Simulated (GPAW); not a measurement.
# Band structure of GeS with and without spin–orbit coupling

A single layer of GeS with a hexagonal cell, 1.4 Å from its lowest to its highest nuclei, a = 3.375 Å in the plane. Bands by LDA in GPAW; spin–orbit coupling was added to the finished states, not iterated to self-consistency. Each panel has its zero at its own valence-band top.

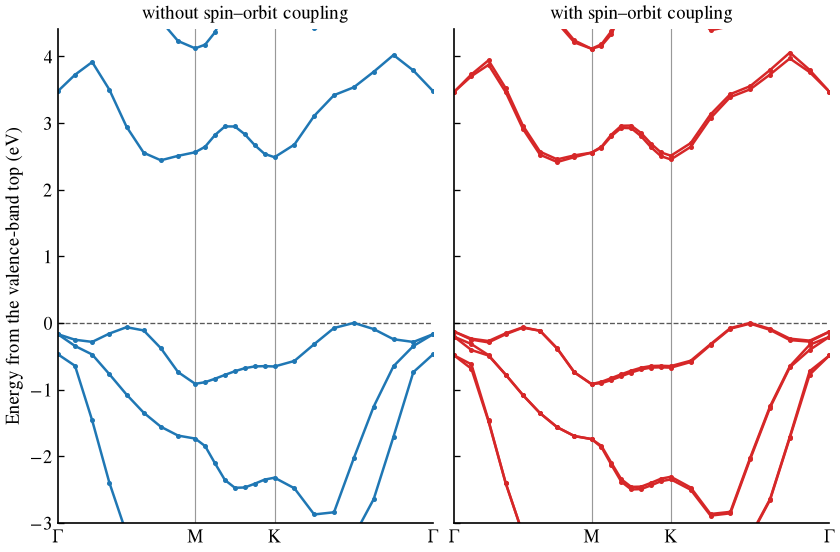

With spin–orbit coupling the gap on this path goes from 2.44 to 2.41 eV.

Unless a measurement is named, the values are calculated.

Wall times in the study that this comes from, which may hold more runs than are used here (GPAW, LDA, GeS, 2 atoms, cutoff 450 eV), all on 4 MPI ranks of Arm Neoverse V1, shared host:

| run | k-mesh | wall time |
| --- | --- | --- |
| SCF | 12×12×1 | 5.6 s |
| bands | – | 6.5 s |

Each time is that of one step. Some steps read the files of earlier runs, which need not all be listed here.
